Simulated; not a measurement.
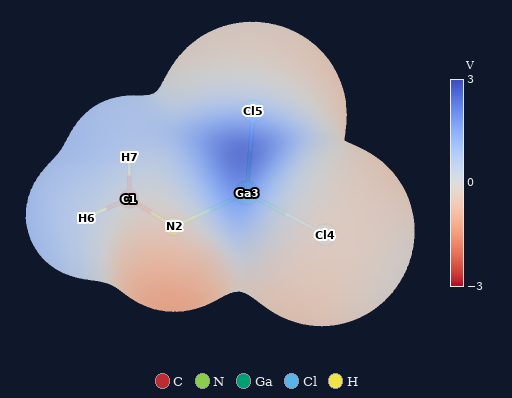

*CH2Cl2GaN. The electrostatic potential painted on the density surface at 0.001 e/bohr³, seen at a tilt; red is negative and blue positive.*

Geometry: PBE0-D4/def2-TZVP.

All numbers below come from an electronic-structure code, RKS PBE0-D4/def2-TZVPP.

Input file:

```
crystal:
  periodic: [false, false, false]
  atoms:
    - {symbol: C, position_ang: [0.233307, 0.416523, 1.363907]}
    - {symbol: N, position_ang: [-0.343920, -0.536434, 0.769283]}
    - {symbol: Ga, position_ang: [-0.310100, -0.533939, -1.091294]}
    - {symbol: Cl, position_ang: [-1.239130, -2.069521, -2.212307]}
    - {symbol: Cl, position_ang: [0.674448, 1.030392, -2.168506]}
    - {symbol: H, position_ang: [0.228441, 0.439670, 2.461355]}
    - {symbol: H, position_ang: [0.756954, 1.253310, 0.877563]}
basis:
  gaussian: {orbitals: def2-TZVPP}
hamiltonian: {xc: pbe0, dispersion: d4}
output: {orbitals: {seedname: orbitals}}
```

Command:

```sh
dft run in.yaml --threads 4 --pin off --events-out ev --progress --plain --max-ram 10444MiB
```

Q: Where is the surface potential most negative and most positive?

A: The most negative region (about −1.1 V) lies over N2, the most positive (about +2.4 V) over Ga3. N2 is a likely acceptor of a hydrogen bond.

Time and hardware: the PBE0-D4/def2-TZVPP single point behind this (7 atoms in its input) took 1.8 s (wall time) on 4 threads of Intel Xeon Platinum 8581C. The host was shared, so the time is rough. The program was a development build.
